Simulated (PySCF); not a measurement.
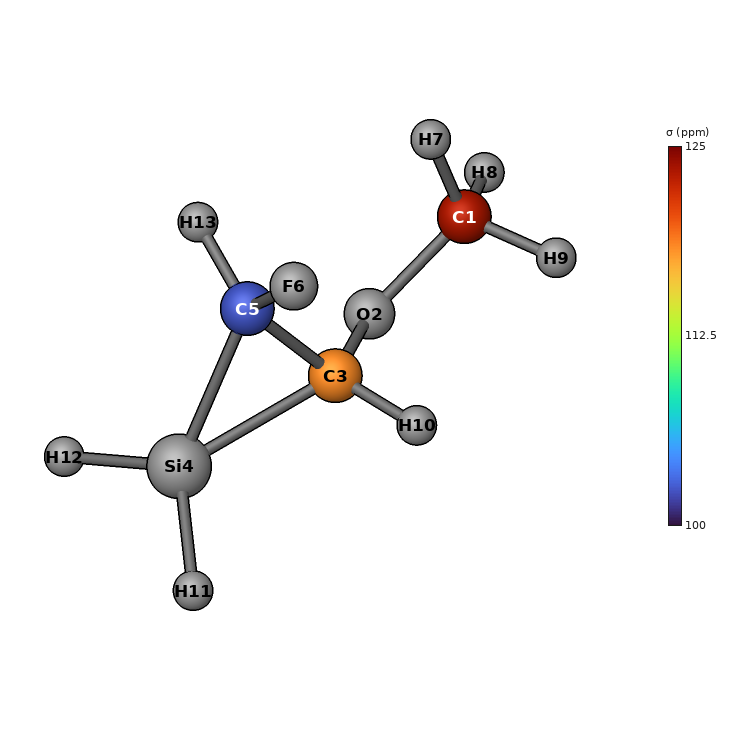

Atoms are coloured by their isotropic NMR shieldings (C only, the others grey). Computed geometry: PBE0-D3(BJ)/def2-SVP optimisation. No frequency run is at hand to confirm it as a minimum. Properties computed with GIAO ωB97X-D/pcSseg-2 NMR shielding, non-relativistic, gas phase (PySCF 2.14.0).

List the isotropic NMR shieldings of the C atoms.

```tsv
atom	σ (ppm)
C1	123.2
C3	118.4
C5	102.5
```

The wB97X-D/pcSseg-2 NMR shielding run behind this (13 atoms in its input) needed 2 min of wall time on one thread of Arm Neoverse N1, with a peak memory of 1.4 GiB. The host was shared with other jobs.
